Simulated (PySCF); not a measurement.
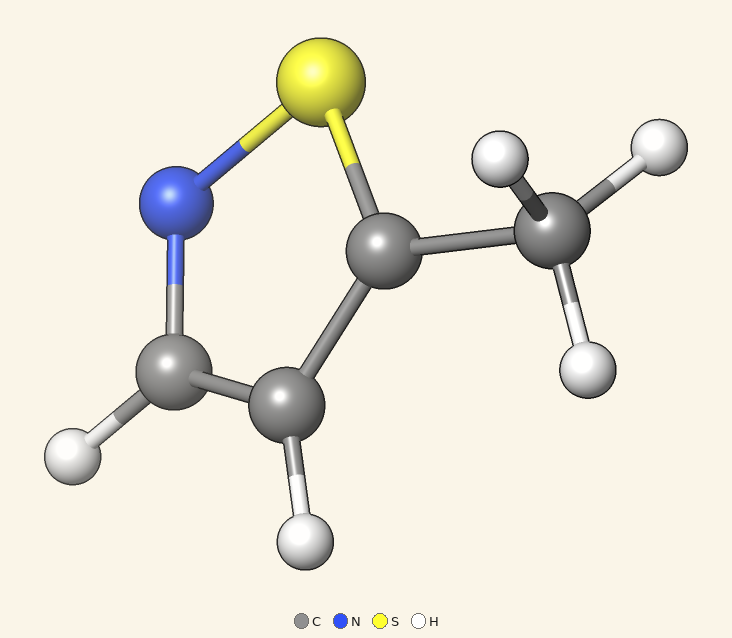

A ball-and-stick model of a molecule.

Geometry: a distorted geometry made from a computed GFN2-xTB structure, not a minimum.

> Count the atoms of each element.

C₄H₅NS, 11 atoms: 4 carbon, 5 hydrogen, 1 nitrogen and 1 sulfur.

> Write the SMILES.

Cc1ccns1

The PBE0/pcSseg-1 NMR shielding run behind this (11 atoms in its input) needed 13 s on one thread (processor not recorded).
